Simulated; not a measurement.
**Geometry relaxation of BNH5F3**

BNH5F3, computed with RKS BLYP/def2-SVP.

The input holds or restrains some coordinates. It belongs to a series of runs on one base structure; here: pulled along the bonds that form and break, towards end A. Figures and captions count atoms from 1; the log counts them from 0 in places.

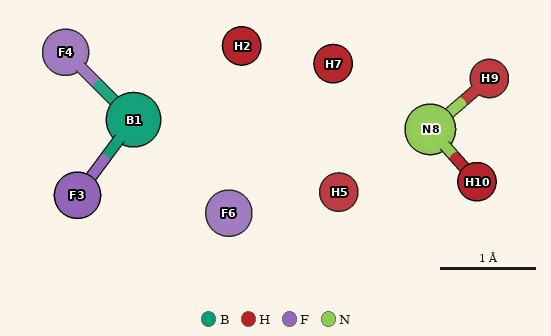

*The starting structure (ball-and-stick view, seen at a tilt; atoms are numbered from 1 in the order of the input).*

**Results in brief**

- outcome: converged under the restraints of the input
- total energy: −10391.4393 eV
- mean-field energy: −10391.4393 eV
- largest force (length of the vector) at the end, held atoms and coordinates included: 1.461 eV/Å
- hardware: 2 threads of AMD EPYC (Zen 4), 16 GiB of memory available, shared host
- wall time: 10 s (CPU time 18 s)
- peak memory: 0.15 GiB

**Input file**
```yaml
crystal:
  periodic: [false, false, false]
  atoms:
    - { symbol: B, position_ang: [-0.3067, -1.5161, -0.2085] }
    - { symbol: H, position_ang: [-1.0718, -0.2228, -0.3758] }
    - { symbol: F, position_ang: [-0.676, -2.1745, 0.8697] }
    - { symbol: F, position_ang: [-0.1048, -2.1531, -1.3411] }
    - { symbol: H, position_ang: [0.974, 0.4337, 0.2759] }
    - { symbol: F, position_ang: [1.1407, -0.7594, 0.1858] }
    - { symbol: H, position_ang: [-0.7295, 0.6841, -0.1867] }
    - { symbol: "N", position_ang: [0.2276, 1.5367, 0.1981] }
    - { symbol: H, position_ang: [0.5076, 2.2007, -0.503] }
    - { symbol: H, position_ang: [0.0388, 1.9706, 1.0856] }
basis:
  gaussian: { orbitals: def2-SVP }
hamiltonian:
  xc: blyp
relax:
  f_tol: 0.15
  max_steps: 25
  restrain:
    - { distance: [0, 5], at: 2.71, k: 30.0 }
    - { distance: [4, 7], at: 2.32, k: 30.0 }
    - { distance: [6, 1], at: 1.92, k: 30.0 }
    - { distance: [0, 1], at: 1.15, k: 30.0 }
    - { distance: [4, 5], at: 0.88, k: 30.0 }
    - { distance: [6, 7], at: 1.02, k: 30.0 }
output:
  orbitals: {}
```

Command:
```bash
dft run input.yaml --threads 2 --pin off --max-ram 3072MiB --backend cpu --events-out ev --progress --plain --runs-dir out
```

**Log**
```
The last accepted step is kept in [file] (removed where the run ends without a failure and the disk answers)
Engine: dft, x86_64-unknown-linux-gnu
Functional definition: BLYP
  parameter beta = 0.0042
  parameter a = 0.04918
  parameter b = 0.132
  parameter c = 0.2533
  parameter d = 0.349
  exchange = b88_x(beta = beta)
  correlation = lyp_c(a = a, b = b, c = c, d = d)
1060 factors; their error is unknown
mean field evaluation 1: about -10382.5976 eV, gradient 7.0e1 eV
mean field evaluation 2: about -10357.8597 eV, gradient 1.2e2 eV
mean field evaluation 4: about -10391.0217 eV, gradient 9.0e0 eV
mean field evaluation 8: about -10391.1524 eV, gradient 2.9e-1 eV
mean field evaluation 16: about -10391.0992 eV, gradient 3.0e-4 eV
mean field -10391.09916035 eV, -381.8658508029 hartree, gradient 4.3e-5 eV, S^2 0.000000; 0 other end points of the search recorded, 0 dependent functions left out
the calculation of the forces begins
reference -10391.09947098 eV, -381.8658622185 hartree; 22, 22 occupied and 73, 73 virtual orbitals, 1060 factors
relax step   1: F+E_penalty+E_count = -10391.09916035 eV  Δ(F+E_penalty+E_count) = +0.000e0 eV  max|allowed force component| = 3.437e0 eV/Å  E_restraint = 48.62723452 eV  max|allowed force component, restraints' pulls added| = 3.729e1 eV/Å  Δτ_max = 0.0000 Å  (28 SCF iters, accepted)
  distance B 0 - F 5 = 1.6802 Å
  distance H 4 - N 7 = 1.3341 Å
  distance H 6 - H 1 = 0.9876 Å
  distance B 0 - H 1 = 1.5119 Å
  distance H 4 - F 5 = 1.2081 Å
  distance H 6 - N 7 = 1.3383 Å
these checks for a lower state are left out or cut short: starts, cluster_reference, orbital_swaps, neighbouring_geometries, increment
1060 factors; their error is unknown
mean field -10391.56577680 eV, -381.8829986412 hartree, gradient 9.3e-6 eV, S^2 0.000000; 0 other end points of the search recorded, 0 dependent functions left out
[... from here on the field's lines of each further geometry are left out, up to the last ...]
relax step   2: F+E_penalty+E_count = -10391.56577680 eV  Δ(F+E_penalty+E_count) = -4.666e-1 eV  max|allowed force component| = 4.176e0 eV/Å  E_restraint = 21.95770415 eV  max|allowed force component, restraints' pulls added| = 2.262e1 eV/Å  Δτ_max = 0.1949 Å  (34 SCF iters, accepted)
relax step   3: F+E_penalty+E_count = -10391.25512859 eV  Δ(F+E_penalty+E_count) = +3.106e-1 eV  max|allowed force component| = 6.182e0 eV/Å  E_restraint = 5.59345738 eV  max|allowed force component, restraints' pulls added| = 1.222e1 eV/Å  Δτ_max = 0.1963 Å  (32 SCF iters, accepted)
relax step   4: F+E_penalty+E_count = -10391.25420407 eV  Δ(F+E_penalty+E_count) = +9.245e-4 eV  max|allowed force component| = 2.568e0 eV/Å  E_restraint = 0.64576372 eV  max|allowed force component, restraints' pulls added| = 5.257e0 eV/Å  Δτ_max = 0.1904 Å  (33 SCF iters, accepted)
relax step   5: F+E_penalty+E_count = -10391.25911910 eV  Δ(F+E_penalty+E_count) = -4.915e-3 eV  max|allowed force component| = 1.673e0 eV/Å  E_restraint = 0.08251836 eV  max|allowed force component, restraints' pulls added| = 1.687e0 eV/Å  Δτ_max = 0.1941 Å  (33 SCF iters, accepted)
relax step   6: F+E_penalty+E_count = -10391.25550735 eV  Δ(F+E_penalty+E_count) = +3.612e-3 eV  max|allowed force component| = 1.909e0 eV/Å  E_restraint = 0.25788717 eV  max|allowed force component, restraints' pulls added| = 5.029e0 eV/Å  Δτ_max = 0.1948 Å  (32 SCF iters, rejected (line search))
relax step   7: F+E_penalty+E_count = -10391.37634559 eV  Δ(F+E_penalty+E_count) = -1.172e-1 eV  max|allowed force component| = 1.384e0 eV/Å  E_restraint = 0.07199977 eV  max|allowed force component, restraints' pulls added| = 1.037e0 eV/Å  Δτ_max = 0.0949 Å  (28 SCF iters, accepted)
relax step   8: F+E_penalty+E_count = -10391.41643408 eV  Δ(F+E_penalty+E_count) = -4.009e-2 eV  max|allowed force component| = 1.332e0 eV/Å  E_restraint = 0.04297853 eV  max|allowed force component, restraints' pulls added| = 3.916e-1 eV/Å  Δτ_max = 0.1000 Å  (27 SCF iters, accepted)
the calculation of the forces begins
reference -10391.43933139 eV, -381.8783518579 hartree; 22, 22 occupied and 73, 73 virtual orbitals, 1060 factors
relax step   9: F+E_penalty+E_count = -10391.43901263 eV  Δ(F+E_penalty+E_count) = -2.258e-2 eV  max|allowed force component| = 1.307e0 eV/Å  E_restraint = 0.04017566 eV  max|allowed force component, restraints' pulls added| = 1.143e-1 eV/Å  Δτ_max = 0.0931 Å  (29 SCF iters, accepted)
  distance B 0 - F 5 = 2.7064 Å
  distance H 4 - N 7 = 2.3085 Å
  distance H 6 - H 1 = 1.9221 Å
  distance B 0 - H 1 = 1.1770 Å
  distance H 4 - F 5 = 0.9222 Å
  distance H 6 - N 7 = 1.0241 Å
1060 factors; their error is unknown
mean field evaluation 96: about -10391.4390 eV, gradient 1.4e-3 eV
```

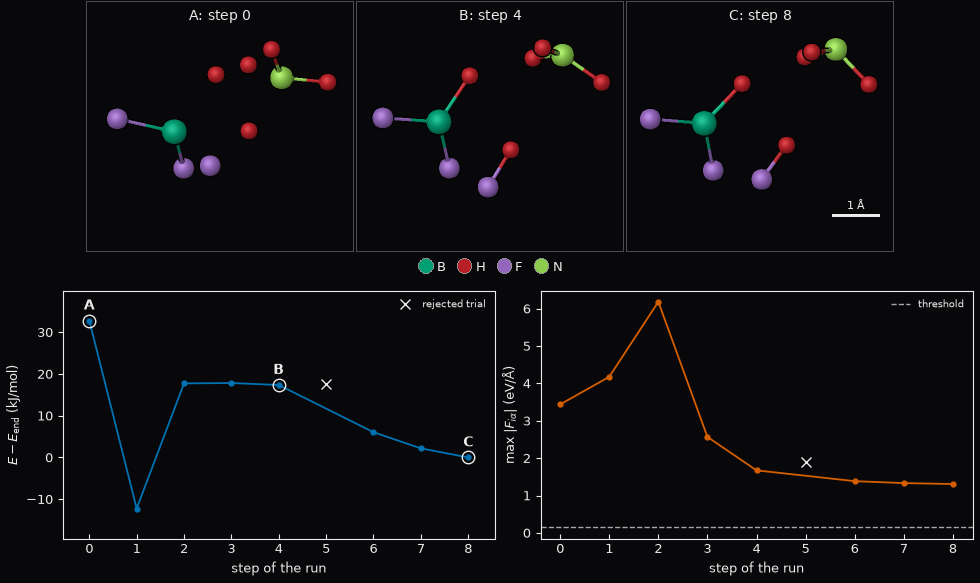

*Frames of the restrained relaxation (ball-and-stick view, seen at a tilt) above the curves, on which the letters mark them (the first geometry is step 0 here and step 1 in the log).*

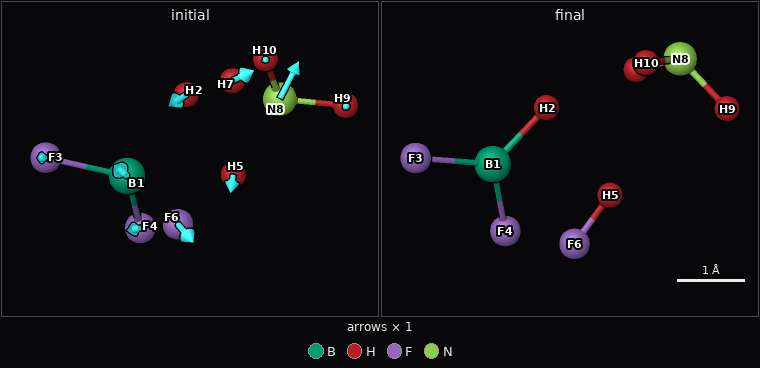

*Before (left) and after (right) the restrained relaxation, at one scale (ball-and-stick view, seen at a tilt). The teal arrows give the displacements, at true length.*

After 8 geometry steps the energy has fallen by 32.8 kJ/mol. The largest force component goes from 3.4 to 1.3 eV/Å. The line search rejected the trial step at point 5 (counted from 0) and went back. The largest move after the best rigid fit is that of N8, 0.68 Å. Largest moves by element: N 0.68 Å, F 0.56 Å, H 0.49 Å, B 0.47 Å. Distances before and after: B1–H2 1.512 → 1.177 Å, H7–N8 1.338 → 1.024 Å, H5–F6 1.208 → 0.922 Å, N8–H10 1.006 → 1.028 Å. New bonds form: B1–H2 (1.51 → 1.18 Å), H5–F6 (1.21 → 0.92 Å), H7–N8 (1.34 → 1.02 Å). Among the angles that change: H9–N8–H10 112.5° → 108.3°. (Atoms are counted from 1 in the order of the input.)

```
mean field -10391.43901263 eV, -381.8783401437 hartree, gradient 1.9e-5 eV, S^2 0.000000; 1 other end points of the search recorded, 0 dependent functions left out
the calculation of the forces begins
reference -10391.43933139 eV, -381.8783518579 hartree; 22, 22 occupied and 73, 73 virtual orbitals, 1060 factors
Total energy: -10391.43933139 eV, -381.8783518579 hartree
Atom 0 at    -0.703446    -1.740600    -0.332359 Å, force     0.406264    -0.724014     0.130443 eV/Å
Atom 1 at    -1.130928    -0.653868    -0.479416 Å, force    -0.323124     0.670730    -0.121760 eV/Å
Atom 2 at    -0.791312    -2.343190     0.847017 Å, force     0.001974    -0.012791    -0.030444 eV/Å
Atom 3 at    -0.224543    -2.419423    -1.366573 Å, force    -0.008763    -0.017034     0.025722 eV/Å
Atom 4 at     1.275203     0.287175     0.321265 Å, force    -0.653059     1.307052     0.023917 eV/Å
Atom 5 at     1.648798    -0.555396     0.289631 Å, force     0.395357    -1.181603    -0.072302 eV/Å
Atom 6 at    -0.622013     1.162773    -0.111439 Å, force    -0.099861    -0.057578    -0.053105 eV/Å
Atom 7 at    -0.199057     2.056004     0.156815 Å, force     0.346382    -0.087811     0.102416 eV/Å
Atom 8 at     0.612010     2.229735    -0.451161 Å, force    -0.025428     0.050171    -0.035936 eV/Å
Atom 9 at     0.135187     1.976691     1.126219 Å, force    -0.039741     0.052877     0.031050 eV/Å
Dipole moment:     0.013223     0.370023     0.032454 e Å
```

**Trajectory as extended XYZ (Å, eV, eV/Å), 9 frames, from step=1 to step=9**
```
10
Properties=species:S:1:pos:R:3:forces:R:3 step=1 energy=-10391.09916
B    -0.3067   -1.5161   -0.2085    0.9388   2.7206   0.3743
H    -1.0718   -0.2228   -0.3758   -0.0744  -2.3161  -0.2134
F    -0.6760   -2.1745    0.8697   -0.5432  -0.4517   0.8439
F    -0.1048   -2.1531   -1.3411   -0.0394  -0.3712  -1.0081
H     0.9740    0.4337    0.2759   -1.2100   1.7125  -0.1457
F     1.1407   -0.7594    0.1858   -0.6801  -0.8978  -0.2664
H    -0.7295    0.6841   -0.1867    1.6482   1.7717   0.7001
N     0.2276    1.5367    0.1981   -0.0173  -3.4373  -0.4414
H     0.5076    2.2007   -0.5030    0.1959   0.7298  -0.6241
H     0.0388    1.9706    1.0856   -0.2185   0.5393   0.7808
10
Properties=species:S:1:pos:R:3:forces:R:3 step=2 energy=-10391.56578
B    -0.4438   -1.5286   -0.2442   -0.4836   2.0616  -0.0670
H    -1.1095   -0.4120   -0.4033    0.3870  -1.3783   0.0241
F    -0.6849   -2.1836    0.8764   -0.0634  -0.5297   0.5976
F    -0.1090   -2.1617   -1.3516    0.2614  -0.5135  -0.5736
H     1.0596    0.3140    0.2852   -0.4524   0.1630  -0.1246
F     1.2703   -0.7002    0.2199   -0.2351   0.0935  -0.0401
H    -0.6581    0.8445   -0.1494    1.8504   2.5726   0.8393
N     0.1339    1.6156    0.1808   -0.9420  -4.1757  -0.7362
H     0.5084    2.2229   -0.5125    0.1063   0.9912  -0.8933
H     0.0329    1.9892    1.0988   -0.4287   0.7152   0.9740
10
Properties=species:S:1:pos:R:3:forces:R:3 step=3 energy=-10391.25513
B    -0.6292   -1.5692   -0.2941    1.2390  -1.2236   0.3468
H    -1.1388   -0.5442   -0.4223   -0.9498   1.0858  -0.2438
F    -0.6796   -2.1937    0.8846   -0.1744  -0.1381  -0.3007
F    -0.0998   -2.1725   -1.3573   -0.2488  -0.2086   0.1205
H     1.1774    0.1794    0.3012   -1.9806   6.1824   0.2485
F     1.4328   -0.6469    0.2627    1.8903  -5.9173  -0.2652
H    -0.6110    1.0048   -0.1195   -1.4358  -0.9310  -0.5859
N     0.0152    1.7035    0.1583    1.7249   0.1851   0.6042
H     0.5087    2.2386   -0.5281    0.1193   0.5534  -0.4891
H     0.0242    2.0001    1.1147   -0.1841   0.4119   0.5647
10
Properties=species:S:1:pos:R:3:forces:R:3 step=4 energy=-10391.25420
B    -0.7274   -1.6458   -0.3225    1.6372  -0.8610   0.4304
H    -1.2207   -0.6177   -0.4533   -1.0892   1.2529  -0.2511
F    -0.6854   -2.2140    0.8771   -0.2981  -0.3018  -0.2039
F    -0.1065   -2.1970   -1.3559   -0.3077  -0.3908  -0.0205
H     1.2778    0.1458    0.3252   -1.0650   2.5678   0.0527
F     1.6130   -0.6975    0.2974    0.8560  -2.1656  -0.0766
H    -0.6348    1.0854   -0.1204   -1.1991  -1.3559  -0.5630
N    -0.0770    1.8404    0.1500    1.2787   0.9114   0.5653
H     0.5277    2.2718   -0.5358    0.1142   0.1741  -0.0155
H     0.0331    2.0284    1.1382    0.0730   0.1689   0.0821
10
Properties=species:S:1:pos:R:3:forces:R:3 step=5 energy=-10391.25912
B    -0.6456   -1.6127   -0.3031   -0.7405  -1.6731  -0.2633
H    -1.3324   -0.6580   -0.4859    0.1797   0.7562   0.0649
F    -0.7629   -2.2769    0.8535    0.4665   0.3816  -0.2774
F    -0.1837   -2.2685   -1.3751    0.2679   0.3501   0.4913
H     1.3037    0.1362    0.3332   -0.3107   0.8232   0.0151
F     1.7993   -0.6609    0.3380   -0.1109  -0.4528  -0.0848
H    -0.6371    1.0977   -0.1219   -0.3466  -0.5168  -0.1808
N    -0.1425    1.9294    0.1440    0.5290   0.4091   0.2319
H     0.5484    2.2773   -0.5255   -0.0387  -0.0822   0.2614
H     0.0528    2.0362    1.1427    0.1044   0.0049  -0.2582
10
Properties=species:S:1:pos:R:3:forces:R:3 step=6 energy=-10391.25551 accepted=F
B    -0.7899   -1.7351   -0.3490    1.9087  -0.4870   0.4948
H    -1.3018   -0.6440   -0.4873   -0.3314  -0.3631  -0.0884
F    -0.6979   -2.3114    0.8736   -0.5361   0.3543  -1.1351
F    -0.1176   -2.3198   -1.3683   -1.0094   0.3424   0.7227
H     1.4156    0.2649    0.3708    0.1190  -1.6468  -0.2034
F     1.6425   -0.6977    0.2953   -0.4547   1.9077   0.1381
H    -0.6837    1.1584   -0.1270    0.1753   0.0300   0.0581
N    -0.1485    1.9831    0.1497    0.2410   0.0736   0.0321
H     0.5914    2.2650   -0.5028   -0.1362  -0.1389   0.2058
H     0.0897    2.0364    1.1450    0.0238  -0.0722  -0.2246
10
Properties=species:S:1:pos:R:3:forces:R:3 step=7 energy=-10391.37635
B    -0.7216   -1.6640   -0.3276    0.8159  -1.3845   0.1937
H    -1.3187   -0.6514   -0.4872   -0.2322   0.4309  -0.0573
F    -0.7146   -2.2792    0.8695   -0.0736   0.3956  -0.7537
F    -0.1384   -2.2830   -1.3694   -0.4208   0.3685   0.6177
H     1.3163    0.1721    0.3409   -0.3574   0.7772   0.0048
F     1.7219   -0.6720    0.3183    0.0221  -0.4425  -0.0617
H    -0.6431    1.1168   -0.1214   -0.1700  -0.3292  -0.0998
N    -0.1456    1.9533    0.1464    0.3627   0.3160   0.1496
H     0.5700    2.2716   -0.5116   -0.0300  -0.0980   0.1924
H     0.0735    2.0357    1.1421    0.0833  -0.0339  -0.1856
10
Properties=species:S:1:pos:R:3:forces:R:3 step=8 energy=-10391.41643
B    -0.7191   -1.7195   -0.3323    0.6073  -1.0707   0.1599
H    -1.2215   -0.6633   -0.4670   -0.3354   0.6499  -0.0944
F    -0.7655   -2.3500    0.8434   -0.0147   0.1664  -0.3122
F    -0.1971   -2.3596   -1.3797   -0.1556   0.1511   0.2571
H     1.3470    0.2477    0.3524   -0.6264   1.3324   0.0306
F     1.6686   -0.6177    0.3030    0.2832  -1.1308  -0.0961
H    -0.6379    1.1369   -0.1124    0.0787   0.0006   0.0209
N    -0.1519    1.9950    0.1493    0.0217   0.0100  -0.0007
H     0.5885    2.2740   -0.4963    0.0502  -0.0628   0.0721
H     0.0890    2.0564    1.1397    0.0911  -0.0460  -0.0372
10
Properties=species:S:1:pos:R:3:forces:R:3 step=9 energy=-10391.43901
B    -0.7034   -1.7406   -0.3324    0.4063  -0.7240   0.1304
H    -1.1309   -0.6539   -0.4794   -0.3231   0.6707  -0.1218
F    -0.7913   -2.3432    0.8470    0.0020  -0.0128  -0.0304
F    -0.2245   -2.4194   -1.3666   -0.0088  -0.0170   0.0257
H     1.2752    0.2872    0.3213   -0.6531   1.3071   0.0239
F     1.6488   -0.5554    0.2896    0.3954  -1.1816  -0.0723
H    -0.6220    1.1628   -0.1114   -0.0999  -0.0576  -0.0531
N    -0.1991    2.0560    0.1568    0.3464  -0.0878   0.1024
H     0.6120    2.2297   -0.4512   -0.0254   0.0502  -0.0359
H     0.1352    1.9767    1.1262   -0.0397   0.0529   0.0311
```

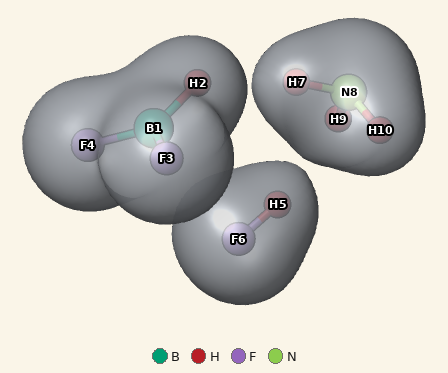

*Isosurface of the total electron density at 0.1 e/Å³ (grey), seen at a tilt.*

At this value the surface falls into three separate pieces. It is pinched off along the B···F (2.71 Å) contacts. On the grid the lowest density along these lines, outside the cores, is 0.08 e/Å³ (B···F, 2.71 Å), 1.5 e/Å³ (B–F, 1.33 Å), 2.4 e/Å³ (F–H, 0.92 Å) and 2.2 e/Å³ (N–H, 1.02 Å).

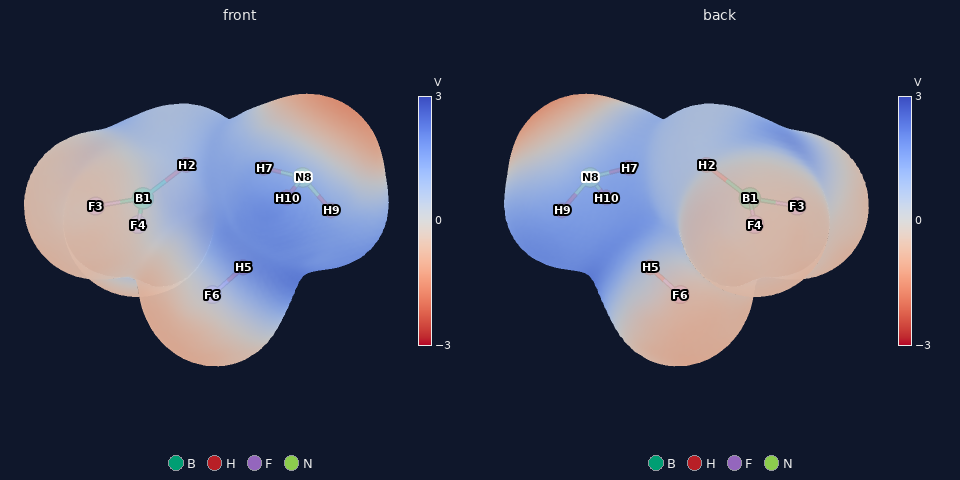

*The electrostatic potential painted on the density surface at 0.002 e/bohr³, seen at a tilt and from behind; the colour scale runs from red (negative) to blue (positive).*

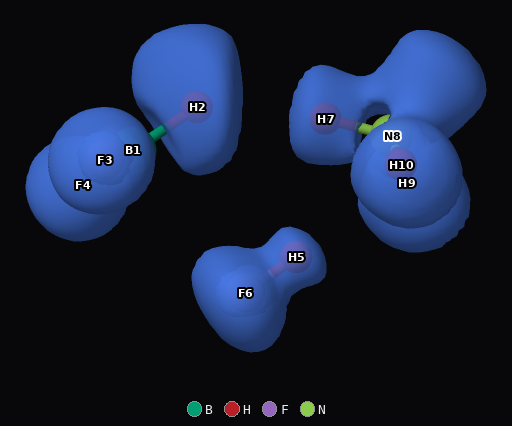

*Isosurface of the ELF at 0.75 (blue), seen face on. Only the valence region is drawn (cores and ρ < 0.01 e/Å³ removed).*

Along the contacts the grid gives the following. B1···F6 (2.71 Å): the ELF is only about 0.05 between them. B–F (1.33 Å): the ELF peaks at about 0.85 between the atoms, which marks a shared but strongly polarised pair.
